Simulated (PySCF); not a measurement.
## C2HF3: one change and its effect

System: C2HF3 (Trifluoroethylene).
Method of run A: GIAO PBE0/STO-3G NMR shielding, non-relativistic, gas phase (PySCF 2.14.0).

The geometry comes from this level: PBE0-D3(BJ)/def2-SVP. Text and figures count atoms from 1; the logs count them from 0 in places.

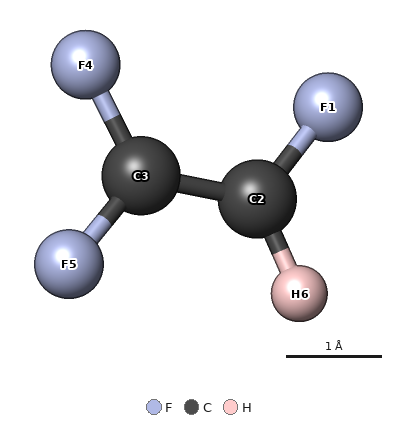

Figure 1. The input geometry (ball-and-stick view, seen at a tilt; atoms are numbered from 1 in the order of the input). Bond lengths as drawn: C–C 1.33 Å, C–F 1.31 to 1.33 Å and C–H 1.09 Å.

**Input file, run A**
```
{"job": {"kind": "nmr", "xc": "PBE0", "basis": "STO-3G", "pop": true}, "charge": 0, "multiplicity": 1}
F      0.991124     1.461272     0.146510
C      0.671529     0.175365     0.066865
C     -0.593464    -0.213947    -0.061664
F     -1.621951     0.589229    -0.122968
F     -0.942292    -1.474319    -0.141393
H      1.495055    -0.537598     0.112650
```

The first line tells a small driver script what to run in PySCF; the rest is the geometry in Å.

Launched with:
```bash
OMP_NUM_THREADS=1 python <driver script> task.json out
```

Hardware: 1 CPU thread, shared host.

**Output (run A)**
```
coarse grid: 6056 points
cycle   1  E = -370.5958377487  dE =  9.754e-01  |g| = 5.929e-01  |ddm| = 3.461e+00
cycle   2  E = -370.5498770438  dE =  4.596e-02  |g| = 7.568e-01  |ddm| = 1.718e+00
cycle   3  E = -370.7150202600  dE = -1.651e-01  |g| = 5.893e-02  |ddm| = 9.689e-01
cycle   4  E = -370.7161400892  dE = -1.120e-03  |g| = 3.057e-02  |ddm| = 1.588e-01
cycle   5  E = -370.7164832191  dE = -3.431e-04  |g| = 1.261e-02  |ddm| = 6.767e-02
cycle   6  E = -370.7165331560  dE = -4.994e-05  |g| = 1.307e-03  |ddm| = 1.789e-02
cycle   7  E = -370.7165337394  dE = -5.834e-07  |g| = 3.665e-04  |ddm| = 2.366e-03
final grid: 62600 points
cycle   8  E = -370.6753929456  dE = -2.281e-06  |g| = 2.015e-03  |ddm| = 6.595e-03
cycle   9  E = -370.6753927258  dE =  2.198e-07  |g| = 2.202e-03  |ddm| = 5.343e-03
cycle  10  E = -370.6753942123  dE = -1.486e-06  |g| = 1.922e-04  |ddm| = 2.925e-03
cycle  11  E = -370.6753942252  dE = -1.284e-08  |g| = 4.897e-05  |ddm| = 3.731e-04
cycle  12  E = -370.6753942260  dE = -8.731e-10  |g| = 7.116e-06  |ddm| = 8.463e-05
converged SCF energy = -370.6753942260

GIAO shielding tensors (ppm)
atom      isotropic    diamagn.    paramagn.     s11        s22        s33       span
  0 F      389.574     452.178     -62.604    273.629    366.393    528.702    255.073
  1 C      134.707     256.952    -122.245     78.701    150.970    174.451     95.751
  2 C      113.898     259.857    -145.959     77.986    120.349    143.359     65.374
  3 F      350.703     452.651    -101.949    250.011    331.399    470.699    220.687
  4 F      354.653     452.891     -98.238    267.201    338.091    458.666    191.465
  5 H       27.879      30.487      -2.608     25.204     27.980     30.453      5.249
```

The input of run B differs as follows (lines with − go, lines with + come):
```diff
-"basis": "STO-3G"
+"basis": "def2-SVP"
```

How does run B compare with run A?

The total energy of run B is 3107.3 kcal/mol lower, which measures the change of settings and not a stability. The HOMO goes from −3.48 to −7.37 eV. The LUMO goes from 4.30 to 0.74 eV. The dipole moment goes from 0.50 to 1.18 D. Of all shieldings, the largest change is that of C3, by −76.8 ppm. The SCF takes 13 iterations against 12. The basis functions go from 26 to 75.

**Output (run B)**
```
coarse grid: 6056 points
cycle   1  E = -375.4912847856  dE =  8.092e-01  |g| = 7.163e-01  |ddm| = 2.652e+00
cycle   2  E = -375.3882502476  dE =  1.030e-01  |g| = 1.058e+00  |ddm| = 1.311e+00
cycle   3  E = -375.5777244872  dE = -1.895e-01  |g| = 6.900e-02  |ddm| = 8.429e-01
cycle   4  E = -375.5783301047  dE = -6.056e-04  |g| = 4.184e-02  |ddm| = 9.201e-02
cycle   5  E = -375.5786554461  dE = -3.253e-04  |g| = 6.433e-03  |ddm| = 4.031e-02
cycle   6  E = -375.5786624344  dE = -6.988e-06  |g| = 3.186e-03  |ddm| = 7.263e-03
cycle   7  E = -375.5786646728  dE = -2.238e-06  |g| = 2.080e-04  |ddm| = 2.644e-03
final grid: 62600 points
cycle   8  E = -375.6271643854  dE = -1.596e-05  |g| = 4.928e-03  |ddm| = 1.300e-02
cycle   9  E = -375.6271599658  dE =  4.420e-06  |g| = 7.162e-03  |ddm| = 8.462e-03
cycle  10  E = -375.6271690596  dE = -9.094e-06  |g| = 3.551e-04  |ddm| = 5.143e-03
cycle  11  E = -375.6271690854  dE = -2.582e-08  |g| = 1.028e-04  |ddm| = 4.208e-04
cycle  12  E = -375.6271690869  dE = -1.491e-09  |g| = 6.236e-05  |ddm| = 1.415e-04
cycle  13  E = -375.6271690878  dE = -9.172e-10  |g| = 7.620e-06  |ddm| = 6.234e-05
converged SCF energy = -375.6271690878

GIAO shielding tensors (ppm)
atom      isotropic    diamagn.    paramagn.     s11        s22        s33       span
  0 F      402.343     467.687     -65.344    319.687    403.697    483.644    163.957
  1 C       77.131     253.102    -175.970     27.164     93.841    110.388     83.224
  2 C       37.113     251.844    -214.730    -31.459     64.755     78.044    109.503
  3 F      296.149     469.963    -173.814    257.347    300.884    330.216     72.869
  4 F      321.254     470.087    -148.833    305.574    316.104    342.084     36.510
  5 H       25.248      30.092      -4.845     22.949     24.241     28.553      5.604
```

**The two runs side by side**

```csv
quantity,run A,run B
outcome,converged,converged
total energy (hartree),−370.675394,−375.627169
HOMO (eV),−3.48,−7.37
LUMO (eV),4.30,0.74
dipole moment (D),0.50,1.18
shielding of F1 (ppm),389.6,402.3
shielding of C2 (ppm),134.7,77.1
shielding of C3 (ppm),113.9,37.1
shielding of F4 (ppm),350.7,296.1
shielding of F5 (ppm),354.7,321.3
shielding of H6 (ppm),27.9,25.2
SCF iterations,12,13
basis functions,26,75
wall time (shared host),2.1 s,5.5 s
```

Hardware used for the timed runs behind this: one thread of Arm Neoverse N1. The machines were shared with other jobs.
